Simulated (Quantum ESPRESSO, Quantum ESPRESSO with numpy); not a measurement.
# Carriers in Cd2SeS (invented, CuAu-ordered zincblende type), part 6 of 7

Aim: where do the bands of Cd2SeS (invented, CuAu-ordered zincblende type) have their extrema, how heavy are electrons and holes, and what Seebeck coefficient follows?

Quantum ESPRESSO 7.5; DFT PBE, scalar-relativistic, plane waves, GBRV ultrasoft pseudopotentials.

So far, gap on the ground-state mesh (eV): step 2 (a first look on a coarse mesh) 0.798; step 3 (relaxing the structure) 0.684. The relaxed cell has a = 4.284, c = 6.058 Å (conventional setting).

## (7) Curvature at the band edges

The curvature is taken from levels at small steps around each extremum, in 13 directions and at two step lengths.

bands.in reads:

```
&CONTROL
  verbosity = 'high'
  calculation = 'bands'
  prefix      = 'x'
  outdir      = './tmp'
  pseudo_dir  = './pseudo'
/
&SYSTEM
  nbnd = 28
  ibrav       = 0
  nat         = 4
  ntyp        = 3
  ecutwfc     = 40.0
  ecutrho     = 240.0
  occupations = 'fixed'
/
&ELECTRONS
  diago_full_acc = .true.
  diago_thr_init = 1.0d-9
  conv_thr         = 1.0d-12
  mixing_beta      = 0.7
  electron_maxstep = 100
/
ATOMIC_SPECIES
 S      32.0600  S.upf
 Se     78.9710  Se.upf
 Cd    112.4140  Cd.upf
CELL_PARAMETERS angstrom
     4.284436244    0.000000000    0.000000000
     0.000000000    4.284436244    0.000000000
     0.000000000    0.000000000    6.058350992
ATOMIC_POSITIONS crystal
 S      0.000000000   0.000000000   0.000000000
 Se     0.500000000   0.500000000   0.500000000
 Cd     0.000000000   0.500000000   0.238029078
 Cd     0.500000000   0.000000000   0.761970922
K_POINTS crystal
 159
   0.000000000  0.000000000  0.000000000 1
   0.005455114  0.000000000  0.000000000 1
   0.000000000  0.005455114  0.000000000 1
   0.000000000  0.000000000  0.007713732 1
   0.003857348  0.003857348  0.000000000 1
   0.003857348 -0.003857348  0.000000000 1
   0.003857348  0.000000000  0.005454432 1
   0.003857348  0.000000000 -0.005454432 1
      [... 151 more points cut here ...]
```

Launch:

```bash
> OMP_NUM_THREADS=1 mpirun -n 4 pw.x -nk 4 -in bands.in > bands.out
```

Output:

```text
[banner, memory and clock lines left out]
Program PWSCF v.7.5

     Atomic positions and unit cell read from directory:
     ./tmp/x.save/

     Message from routine setup:
     using ibrav=0 with symmetry is DISCOURAGED, use correct ibrav instead

     G-vector sticks info

     bravais-lattice index     =            0
     lattice parameter (alat)  =       8.0964  a.u.
     unit-cell volume          =     750.4788 (a.u.)^3
     number of atoms/cell      =            4
     number of atomic types    =            3
     number of electrons       =        36.00
     number of Kohn-Sham states=           28
     kinetic-energy cutoff     =      40.0000  Ry
     charge density cutoff     =     240.0000  Ry
     Exchange-correlation= SLA  PW   PBE  PBE
                           (   1   4   3   4   0   0   0)

     celldm(1)=   8.096411  celldm(2)=   0.000000  celldm(3)=   0.000000
     celldm(4)=   0.000000  celldm(5)=   0.000000  celldm(6)=   0.000000

     crystal axes: (cart. coord. in units of alat)
               a(1) = (   1.000000   0.000000   0.000000 )
               a(2) = (   0.000000   1.000000   0.000000 )
               a(3) = (   0.000000   0.000000   1.414037 )

     reciprocal axes: (cart. coord. in units 2 pi/alat)
               b(1) = (  1.000000  0.000000  0.000000 )
               b(2) = (  0.000000  1.000000  0.000000 )
               b(3) = (  0.000000  0.000000  0.707195 )

     PseudoPot. # 1 for S  read from file:
     ./pseudo/S.upf
     Pseudo is Ultrasoft + core correction, Zval =  6.0
     Using radial grid of  907 points,  6 beta functions with:
                l(1) =   0
                l(2) =   0
                l(3) =   1
                l(4) =   1
                l(5) =   2
                l(6) =   2
     Q(r) pseudized with  8 coefficients,  rinner =    1.300   1.300   1.300
                                                       1.300   1.300

     PseudoPot. # 2 for Se read from file:
     ./pseudo/Se.upf
     Pseudo is Ultrasoft + core correction, Zval =  6.0
     Using radial grid of  877 points,  6 beta functions with:
                l(1) =   0
                l(2) =   0
                l(3) =   1
                l(4) =   1
                l(5) =   2
                l(6) =   2
     Q(r) pseudized with  8 coefficients,  rinner =    1.300   1.300   1.300
                                                       1.300   1.300

     PseudoPot. # 3 for Cd read from file:
     ./pseudo/Cd.upf
     Pseudo is Ultrasoft + core correction, Zval = 12.0
     Using radial grid of  889 points,  6 beta functions with:
                l(1) =   0
                l(2) =   0
                l(3) =   1
                l(4) =   1
                l(5) =   2
                l(6) =   2
     Q(r) pseudized with  6 coefficients,  rinner =    1.000   1.000   1.000
                                                       1.000   1.000

     atomic species   valence    mass     pseudopotential
     S                 6.00    32.06000     S ( 1.00)
     Se                6.00    78.97100     Se( 1.00)
     Cd               12.00   112.41400     Cd( 1.00)

      8 Sym. Ops. (no inversion) found

   Cartesian axes

     site n.     atom                  positions (alat units)
         1        S      tau(   1) = (   0.0000000   0.0000000   0.0000000  )
         2        Se     tau(   2) = (   0.5000000   0.5000000   0.7070185  )
         3        Cd     tau(   3) = (   0.0000000   0.5000000   0.3365819  )
         4        Cd     tau(   4) = (   0.5000000   0.0000000   1.0774550  )

   Crystallographic axes

     site n.     atom                  positions (cryst. coord.)
         1        S      tau(   1) = (  0.0000000  0.0000000  0.0000000  )
         2        Se     tau(   2) = (  0.5000000  0.5000000  0.5000000  )
         3        Cd     tau(   3) = (  0.0000000  0.5000000  0.2380291  )
         4        Cd     tau(   4) = (  0.5000000  0.0000000  0.7619709  )

     number of k points=   159
                       cart. coord. in units 2pi/alat
        k(    1) = (   0.0000000   0.0000000   0.0000000), wk =   0.0125786
        k(    2) = (   0.0054551   0.0000000   0.0000000), wk =   0.0125786
        k(    3) = (   0.0000000   0.0054551   0.0000000), wk =   0.0125786
        k(    4) = (   0.0000000   0.0000000   0.0054551), wk =   0.0125786
        k(    5) = (   0.0038573   0.0038573   0.0000000), wk =   0.0125786
        k(    6) = (   0.0038573  -0.0038573   0.0000000), wk =   0.0125786
        [...]

                       cryst. coord.
        k(    1) = (   0.0000000   0.0000000   0.0000000), wk =   0.0125786
        k(    2) = (   0.0054551   0.0000000   0.0000000), wk =   0.0125786
        k(    3) = (   0.0000000   0.0054551   0.0000000), wk =   0.0125786
        k(    4) = (   0.0000000   0.0000000   0.0077137), wk =   0.0125786
        k(    5) = (   0.0038573   0.0038573   0.0000000), wk =   0.0125786
        k(    6) = (   0.0038573  -0.0038573   0.0000000), wk =   0.0125786
        [...]

     Dense  grid:    47029 G-vectors     FFT dimensions: (  40,  40,  60)

     Smooth grid:    25739 G-vectors     FFT dimensions: (  36,  36,  48)

     Dynamical RAM for                 wfc:       1.37 MB

     Dynamical RAM for     wfc (w. buffer):       1.37 MB

     Dynamical RAM for           str. fact:       2.15 MB

     Dynamical RAM for           local pot:       0.00 MB

     Dynamical RAM for          nlocal pot:       3.52 MB

     Dynamical RAM for                qrad:       3.73 MB

     Dynamical RAM for          rho,v,vnew:       4.35 MB

     Dynamical RAM for           G-vectors:       2.89 MB

     Dynamical RAM for          h,s,v(r/c):       0.14 MB

     Dynamical RAM for          <psi|beta>:       0.03 MB

     Dynamical RAM for                 psi:       2.74 MB

     Dynamical RAM for                hpsi:       2.74 MB

     Dynamical RAM for                spsi:       2.74 MB

     Dynamical RAM for      wfcinit/wfcrot:       2.76 MB

     Dynamical RAM for           addusdens:      34.26 MB

     Check: negative core charge=   -0.000001

     The potential is recalculated from file :
     ./tmp/x.save/charge-density

     negative rho (up, down):  4.399E-02 0.000E+00
     Starting wfcs are   26 randomized atomic wfcs +    2 random wfcs

     Band Structure Calculation
     Davidson diagonalization with overlap

     Computing kpt #:     1  of    40 on this pool

     Computing kpt #:     2  of    40 on this pool

     Computing kpt #:     3  of    40 on this pool

     Computing kpt #:     4  of    40 on this pool

     Computing kpt #:     5  of    40 on this pool

     Computing kpt #:     6  of    40 on this pool

     Computing kpt #:     7  of    40 on this pool

     Computing kpt #:     8  of    40 on this pool

     Computing kpt #:     9  of    40 on this pool

     Computing kpt #:    10  of    40 on this pool

     Computing kpt #:    11  of    40 on this pool

     Computing kpt #:    12  of    40 on this pool

     Computing kpt #:    13  of    40 on this pool

     Computing kpt #:    14  of    40 on this pool

     Computing kpt #:    15  of    40 on this pool

     Computing kpt #:    16  of    40 on this pool

[...]
Computing kpt #:    33  of    40 on this pool

     Computing kpt #:    34  of    40 on this pool

     Computing kpt #:    35  of    40 on this pool

     Computing kpt #:    36  of    40 on this pool

     Computing kpt #:    37  of    40 on this pool

     Computing kpt #:    38  of    40 on this pool

     Computing kpt #:    39  of    40 on this pool

     Computing kpt #:    40  of    40 on this pool

     ethr =  1.00E-09,  avg # of iterations = 40.2

     End of band structure calculation

          k = 0.0000 0.0000 0.0000 (  3227 PWs)   bands (ev):

    -7.3580  -6.8794  -2.7985  -2.7985  -2.7961  -2.6133  -2.5343  -2.5343
    -2.4331  -2.4323  -2.3675  -2.0698   1.0501   3.1116   3.1116   4.8514
     4.8978   4.8978   5.5820   8.2951   8.8284  11.0774  11.0774  11.0833
    13.7883  14.9846  14.9846  15.1386

          k = 0.0055 0.0000 0.0000 (  3227 PWs)   bands (ev):

    -7.3580  -6.8794  -2.7985  -2.7985  -2.7961  -2.6133  -2.5344  -2.5344
    -2.4330  -2.4323  -2.3675  -2.0697   1.0501   3.1110   3.1117   4.8511
     4.8945   4.8977   5.5852   8.2958   8.8289  11.0768  11.0776  11.0837
    13.7878  14.9829  14.9835  15.1399

          k = 0.0000 0.0055 0.0000 (  3227 PWs)   bands (ev):

    -7.3580  -6.8794  -2.7985  -2.7985  -2.7961  -2.6133  -2.5344  -2.5344
    -2.4330  -2.4323  -2.3675  -2.0697   1.0501   3.1110   3.1117   4.8511
     4.8945   4.8977   5.5852   8.2958   8.8289  11.0768  11.0776  11.0837
    13.7878  14.9829  14.9835  15.1399

          k = 0.0000 0.0000 0.0055 (  3227 PWs)   bands (ev):

    -7.3580  -6.8795  -2.7985  -2.7985  -2.7961  -2.6133  -2.5344  -2.5344
    -2.4331  -2.4323  -2.3675  -2.0700   1.0505   3.1118   3.1118   4.8485
     4.8975   4.8975   5.5851   8.2953   8.8285  11.0779  11.0779  11.0824
    13.7875  14.9832  14.9832  15.1399

     [... levels at further points cut ...]
          k = 0.0315-0.5315-0.3851 (  3193 PWs)   bands (ev):

    -7.0272  -6.9605  -2.7181  -2.7119  -2.6913  -2.6904  -2.4122  -2.4079
    -2.4042  -2.4022  -2.1807  -2.1015   0.6644   0.8708   3.8744   4.0917
     4.1764   4.4063   7.4239   7.6296  11.3600  11.4599  11.6187  11.6553
    11.8988  12.4553  15.1358  15.3606

     XML data file, pseudopotentials, collected wavefunctions
```

Run time: 32 s. Hardware: 4 MPI ranks of AMD EPYC 9R14 (Zen 4), shared host; peak memory 0.1 GiB.

This step gave:

| Item | Value |
| --- | --- |
| gap | 0.6842 eV |
| least direct gap at the extrema | 0.6842 eV |

Principal masses from central differences at 0.008 and 0.03 1/Å; none where several bands meet, where no mass tensor could be fitted or where the gap at the point is too small for a parabola; 0.04 and 0.08 1/Å away from Γ, extrapolated to zero step, since the plane-wave count jumps with k. Band extrema:

```csv
band,point,k1,k2,k3,valleys in the zone,degeneracy,E - E_VBM (eV),direct gap there (eV),m1 (m_e),m2 (m_e),m3 (m_e),DOS mass of one valley (m_e),conductivity mass (m_e),non-parabolicity (1/eV)
conduction,Γ,0,0,0,1,1,0.6842,0.6842,0.0774,0.0774,0.0802,0.0783,0.0783,1.4
valence,Γ,0,0,0,1,2,0,0.6842,-,-,-,-,-,-
valence,R,0,0.5,0.5,2,1,-0.4557,2.919,0.227,2.98,18,2.3,0.627,-
```

Cartesian directions of the cell. Directional masses, by row:

```csv
band,point,branch from the edge,offset from the edge (eV),m along 100 (m_e),m along 010 (m_e),m along 001 (m_e),m along 110 (m_e),m along 101 (m_e),m along 011 (m_e),m along 111 (m_e)
conduction,Γ,1,0,0.0774,0.0774,0.0802,0.0774,0.0788,0.0788,0.0783
valence,Γ,1,0,3.64,3.64,0.796,0.75,1.31,1.31,0.764
valence,Γ,2,0,0.0741,0.0741,0.796,0.0804,0.14,0.14,0.117
valence,Γ,3,0.0463,0.769,0.769,0.0836,0.77,0.146,0.146,0.198
valence,R,1,0,0.227,2.99,17,0.422,0.449,5.09,0.628
```

Band alignment, in eV, zero at the valence-band maximum:

```csv
,energy (eV)
conduction Γ,0.68
valence Γ,0.00
valence Γ,0.00
valence Γ,-0.05
valence R,-0.46
```

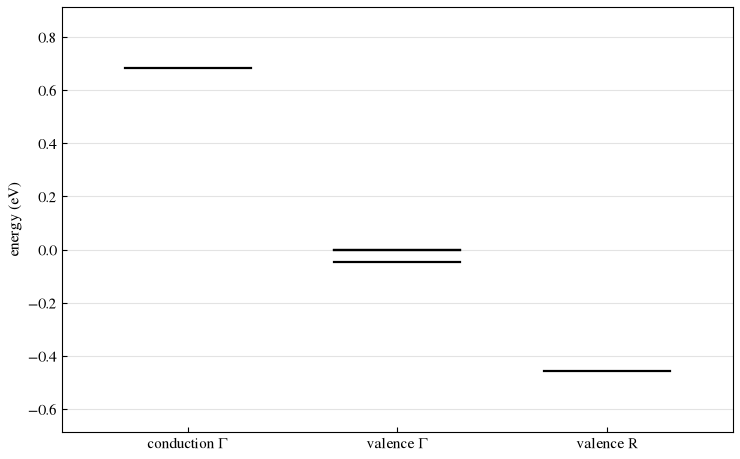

Band alignment.

The refined gap is 0.684 eV, within a few meV of the value on the ground-state mesh.

## (8) Boltzmann transport at constant relaxation time

The bands are interpolated by star functions and summed on a fine mesh. With rigid bands and one relaxation time τ, the Seebeck coefficient is free of τ and the conductivities scale with it.

This step: DFT PBE, scalar-relativistic, plane waves, GBRV ultrasoft pseudopotentials (Quantum ESPRESSO with numpy post-processing).

This step gave:

- hole density-of-states mass at 300 K: 1.79 m_e, all valleys
- electron density-of-states mass at 300 K: 0.0901 m_e, all valleys; rough where light
- gap used: 0.6842 eV

(Continued in part 7 of 7.)

[Launcher and loader lines and one remark on files are left out of these logs.]

[Logs are printed without paths, hosts, clocks, repeated set-up lines and the standing remarks that a program may print on its own settings, such as how far it seeks lower states.]

[Hosts, paths, dates, database ids (printed as entryN), source tags and the programs' standing remarks are cut or masked in the printed files.]
